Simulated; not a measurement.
# Layer-resolved density of states of Cs/Rh(111)

The density of states of Cs/Rh(111), projected onto the atoms of each layer (PBE, 6 × 6 k-points in the plane). Symbols along the top name the layers, the dashed line is the Fermi level. The brightest or darkest 1 % of values share one colour.

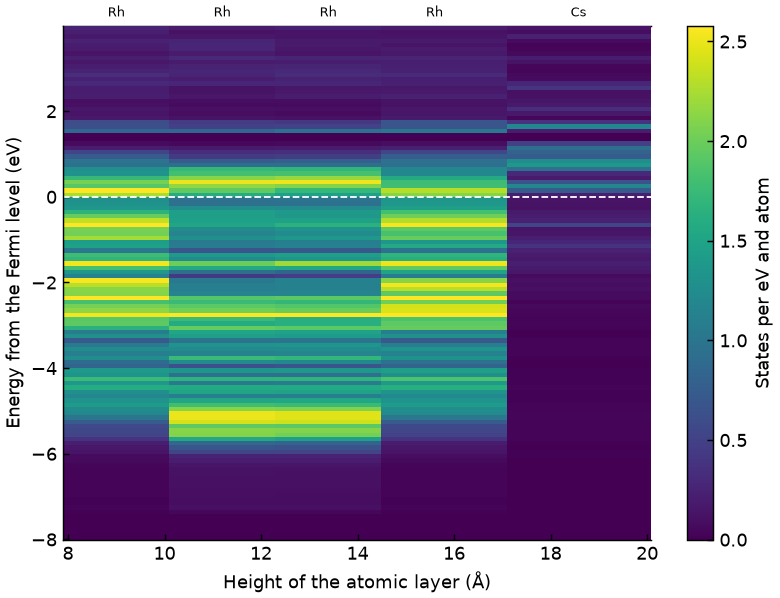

Within 1 eV of the Fermi level the Rh layers at 9.0 and 15.6 Å have the most states, 1.73 per eV and atom, and the Cs layer at 18.6 Å (one atom a cell, where full layers have four) the fewest, 0.48. There is one Cs atom to 25.0 Å² of surface. Cs sits on the upper face alone, in fcc hollows; whether it would rather sit elsewhere isn't told here. The lower face is bare.

Values given without a source come from calculations.

Cost of the run (relaxation of atoms and DOS, PBE, CsRh16, 17 atoms, k-mesh 6×6×1, cutoff 420 eV): 3 min of wall time on 4 threads of Arm Neoverse V2, shared host.
